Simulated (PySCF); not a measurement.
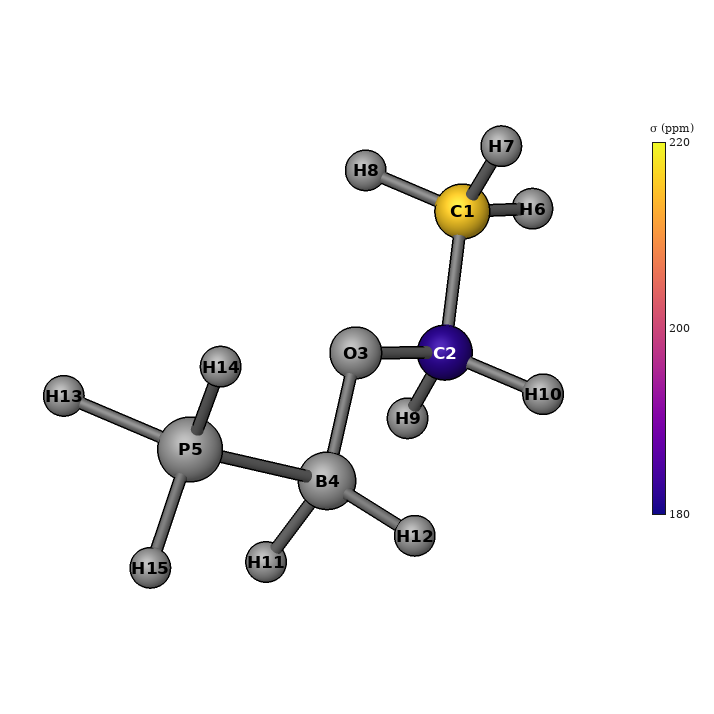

Atoms are coloured by their isotropic NMR shieldings (C only, the others grey). Computed geometry: PBE0-D3(BJ)/def2-SVP optimisation. No frequency run is at hand to confirm it as a minimum. Method: GIAO PBE0/STO-3G NMR shielding, non-relativistic, gas phase (PySCF 2.14.0).

List the isotropic NMR shieldings of the C atoms.

| atom | σ (ppm) |
| --- | --- |
| C1 | 215.7 |
| C2 | 182.1 |

Run time: the PBE0/STO-3G NMR shielding run behind this (15 atoms in its input) took 3.5 s on one thread of Arm Neoverse V1, with a peak memory of 0.44 GiB. The host was shared, so the time is rough.
